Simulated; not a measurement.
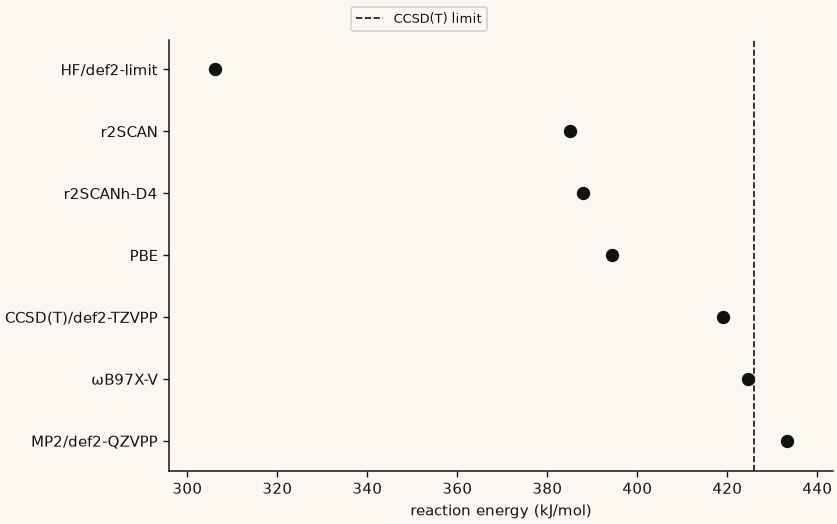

Electronic reaction energy of CH₇BN₂O (NB(N)CO) → BN₂H₄ (N[B]N) [doublet] + CH₃O ([CH2]O) [doublet] (SMILES in brackets) at several levels (functionals in def2-TZVPP unless a basis is named), isolated molecules at PBE0-D4 triple-zeta geometries, minima by their frequencies, no zero-point or thermal terms. The line is frozen-core CCSD(T) at the basis limit (MP2 extrapolated from triple and quadruple zeta, plus CCSD(T) less MP2 in a smaller set). No dispersion term is added to r2SCAN and PBE. The distance of CCSD(T)/def2-TZVPP and MP2/def2-QZVPP to the limit includes basis error. The limit lies 6.9 kJ/mol from CCSD(T)/def2-TZVPP, so the line itself is uncertain by a part of that.

Q: Which level comes closest to the line (CCSD(T) limit), and which misses most?

A: Closest ωB97X-V (424.5 kJ/mol), against 425.9 kJ/mol; farthest HF/def2-limit (306.1 kJ/mol).

Q: Give the values.

A:
```
             level  kJ/mol  less CCSD(T) limit
     HF/def2-limit   306.1              −119.7
            r2SCAN   385.0               −40.9
        r2SCANh-D4   388.0               −37.9
               PBE   394.5               −31.4
CCSD(T)/def2-TZVPP   419.0                −6.9
           ωB97X-V   424.5                −1.4
    MP2/def2-QZVPP   433.3                 7.4
     CCSD(T) limit   425.9                 0.0
```

Caveats: one conformer of each flexible molecule.
